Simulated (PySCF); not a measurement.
# Run report: CH₅FOSi, polarizability calculation

- system: CH₅FOSi, SMILES C[SiH](O)F
- method: HF/aug-cc-pVDZ, RHF (PySCF 2.14.0)

The geometry comes from this level: PBE0-D4/def2-TZVP.

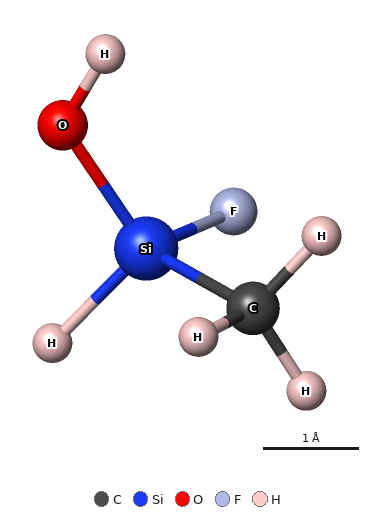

**Figure 1.** The input geometry (ball-and-stick view, seen at a tilt). Bond lengths as drawn: C–H 1.09 Å, C–Si 1.85 Å, F–Si 1.60 Å, H–O 0.96 Å, H–Si 1.48 Å and O–Si 1.63 Å.

**Results in brief**

```json
{"quantity": "outcome", "value": "converged"}
{"quantity": "total energy", "value": "−504.163718 hartree"}
{"quantity": "basis functions", "value": "141"}
{"quantity": "HOMO", "value": "−12.41 eV"}
{"quantity": "LUMO", "value": "0.84 eV"}
{"quantity": "dipole moment", "value": "2.27 D"}
{"quantity": "hardware", "value": "1 thread of Intel Xeon @ 2.50GHz (Skylake/Cascade Lake), 189 GiB of memory available, shared host"}
{"quantity": "wall time", "value": "7.5 min"}
{"quantity": "peak memory", "value": "0.49 GiB"}
```

**The input (input.py)**
```python
# C[SiH](O)F
import numpy
from pyscf import gto, scf
from pyscf.prop.polarizability import rhf

mol = gto.Mole()
mol.atom = '''
C     -1.059200     0.382700     0.202100
Si     0.598700    -0.059400    -0.491700
O      1.699800    -0.426000     0.658800
F      0.386100    -1.319200    -1.457200
H     -1.759300     0.624200    -0.601500
H     -0.982100     1.251700     0.860100
H     -1.484000    -0.445000     0.776700
H      1.214000     1.018000    -1.292600
H      1.474600    -1.073100     1.328200
'''
mol.verbose = 3
mol.spin = 0
mol.max_memory = 1860
mol.basis = 'aug-cc-pvdz'
mol.charge = 0
mol.build()

mf = scf.RHF(mol)
mf.conv_tol = 1e-10
mf.kernel()

e_final = mf.e_tot
print('E(%s) = %.9f' % ('HF', e_final))
pol = rhf.Polarizability(mf)
alpha = pol.polarizability()
print('isotropic polarizability %.4f bohr^3' % (numpy.trace(alpha) / 3))
alpha_w = pol.polarizability_with_freq(freq=0.0774)
beta = pol.hyper_polarizability()
```

Launch command:
```bash
OMP_NUM_THREADS=1 python input.py
```

**What the program printed**
```
converged SCF energy = -504.16371788687
E(HF) = -504.163717887
isotropic polarizability 38.0083 bohr^3
```

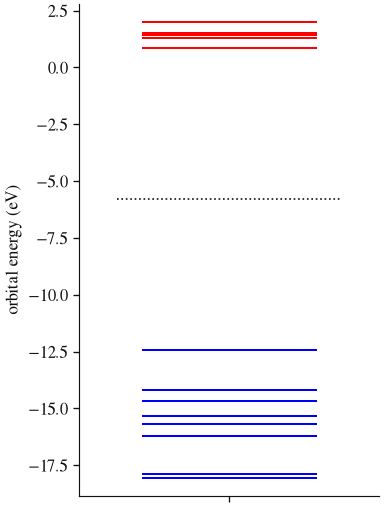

**Figure 2.** Orbital energies near the frontier; the dotted line parts filled from empty levels, and levels within 0.02 eV of each other stand side by side. Highest filled −12.41 eV, lowest empty 0.84 eV, 13.25 eV apart.
